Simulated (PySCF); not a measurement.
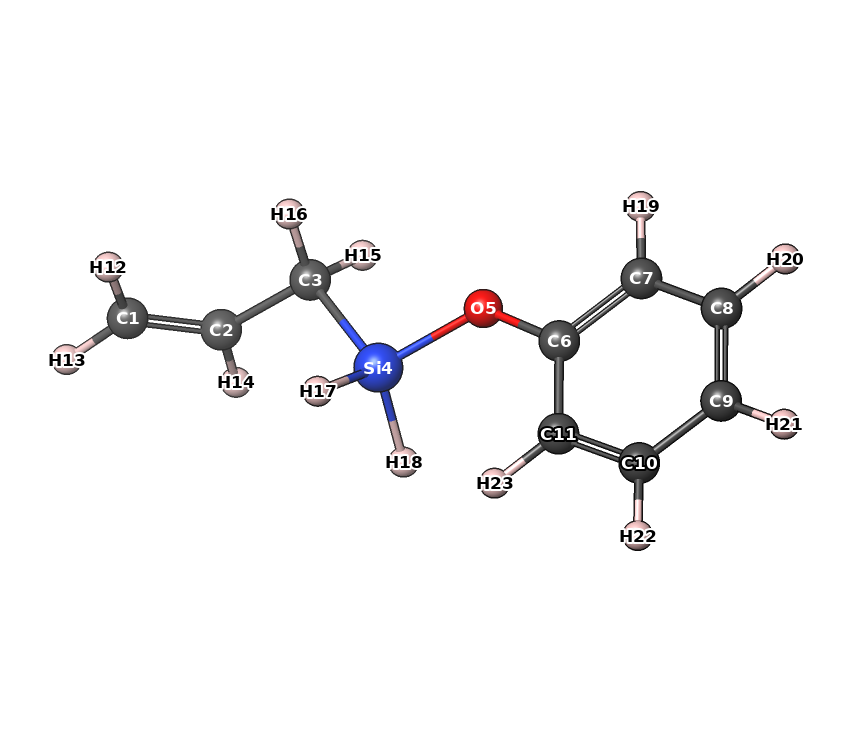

The geometry was computed by an optimisation with PBE0-D3(BJ)/def2-SVP. No frequency run is at hand to confirm it as a minimum. Method: B3LYP/pcJ-1 indirect spin-spin coupling, non-relativistic, gas phase (PySCF 2.14.0). Isotopes: 13C, 1H, 17O, 29Si.

Give the spin–spin coupling constants of these pairs, with the number of bonds between them: C3/Si4, Si4/H16, Si4/C11, Si4/C7, Si4/H14.

| pair | bonds apart | J (Hz) |
| --- | --- | --- |
| C3, Si4 | 1 | −60.2 |
| Si4, H16 | 2 | 11.1 |
| Si4, C11 | 3 | −4.9 |
| Si4, C7 | 3 | −4.6 |
| Si4, H14 | 3 | −3.4 |

Run time: the B3LYP/pcJ-1 indirect spin-spin coupling run behind this (23 atoms in its input) took 9.1 min (wall time) on one thread of Arm Neoverse N1, with a peak memory of 2.5 GiB. The host was shared with other jobs.
